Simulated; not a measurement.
**ScTa3Os: one candidate of a structure search**

Aim: relax a trial structure of ScTa3Os and see where it ends.

Method: DFT PBE, scalar-relativistic, plane waves, PAW.

## (1) The starting structure

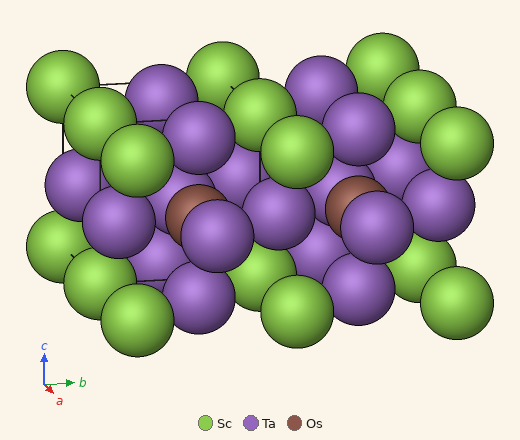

Start, viewed slightly off an axis; scandium green, tantalum purple, osmium brown. 2×2×1 cells are drawn. Atoms on the faces are drawn again on the opposite ones.

As a file:

```xyz
5
Lattice="3.8137 0.0000 0.0000 0.0000 3.8137 0.0000 0.0000 0.0000 3.8137" Properties=species:S:1:pos:R:3 pbc="T T T"
Sc    0.0000    0.0000    0.0000
Ta    0.0000    1.9068    1.9068
Ta    1.9068    0.0000    1.9068
Ta    1.9068    1.9068    0.0000
Os    1.9068    1.9068    1.9068
```

The cell is invented: random cell by space group and Wyckoff sites (Pm-3m, No. 221). The dimensions are guesses.

## (2) Probe: one point on a coarse mesh

input.yaml

```yaml
crystal:
  lattice:
    - [3.81366164, 0.0, 0.0]
    - [0.0, 3.81366164, 0.0]
    - [0.0, 0.0, 3.81366164]
  atoms:
    - { symbol: Sc, position: [0.0, 0.0, 0.0] }
    - { symbol: Ta, position: [0.0, 0.5, 0.5] }
    - { symbol: Ta, position: [0.5, 0.0, 0.5] }
    - { symbol: Ta, position: [0.5, 0.5, 0.0] }
    - { symbol: Os, position: [0.5, 0.5, 0.5] }
basis:
  ecutwfc: 420
kpoints:
  mp_grid: { grid: [4, 4, 4] }
hamiltonian:
  xc: pbe
scf:
  occupations: { method: gaussian, width: 0.1 }
  lower_state_search: "off"
output:
  forces: true
  stress: true
  eigenvalues: true
```

On the command line:

```console
$ dft run input.yaml --threads 1 --pin off --max-ram 2048MiB --backend cpu --events-out ev --progress --plain --runs-dir out
```

Output (excerpt; [...] marks lines left out):

```text
Warning: RAYON_NUM_THREADS=1 ignored (pool sized by the plan → 1); use --threads N
[...]
Pseudopotentials: kind: paw
Pseudopotential: Sc, paw, valence charge 11, recommended cutoff 420 eV (normal), Sc.paw
Pseudopotential: Ta, paw, valence charge 13, recommended cutoff 420 eV (normal), Ta.paw
Pseudopotential: Os, paw, valence charge 16, recommended cutoff 420 eV (normal), Os.paw
Functional definition: PBE
[...]
Crystal: 5 atoms, lattice volume = 55.466 Å³
Basis set: ecut = 420 eV, 1045 PW (Γ), exchange–correlation on 54×54×54 points (8 copies of the dense FFT grid, shifted against one another)
Bands: 40, of which v1, the nominal top of the filled ones, is band 33 counted from 1 (32 counted from 0)
[...]
SCF converged after 9 iterations
Free energy (F): -43269.043609 eV
[...]
E sigma→0 (E₀):  -43269.037685 eV
Entropy (-TS):   -0.011850 eV (-2.370 meV/atom)
Fermi energy:    30.874196 eV
[...]
--- Forces (eV/Å), atoms counted from 1 ---
  atom   1  Sc    -0.00000000     0.00000000     0.00000000
  atom   2  Ta     0.00000000    -0.00000000     0.00000000
  atom   3  Ta     0.00000000    -0.00000000     0.00000000
  atom   4  Ta    -0.00000000     0.00000000     0.00000000
  atom   5  Os     0.00000000    -0.00000000    -0.00000000
[...]
--- Stress (GPa, compression-positive) ---
      426.040526       0.000000       0.000000
        0.000000     426.040526      -0.000000
        0.000000       0.000000     426.040526
  P = ⅓ Tr σ = 426.0405 GPa (4260.405 kbar)
--- Band table (eV; the first three rows and the last of 10) ---
[...]
```

Run time: 3.2 s. Hardware: 1 thread of Intel Xeon Platinum 8259CL at 2.50GHz (Skylake/Cascade Lake), shared host; peak memory 0.4 GiB.

Read-out: pressure 426.0 GPa, largest force 0.00 eV/Å, gap on this mesh none (metal). A guess like this is first relaxed loosely on the coarse mesh.

(Part 1 of 3 ends here.)
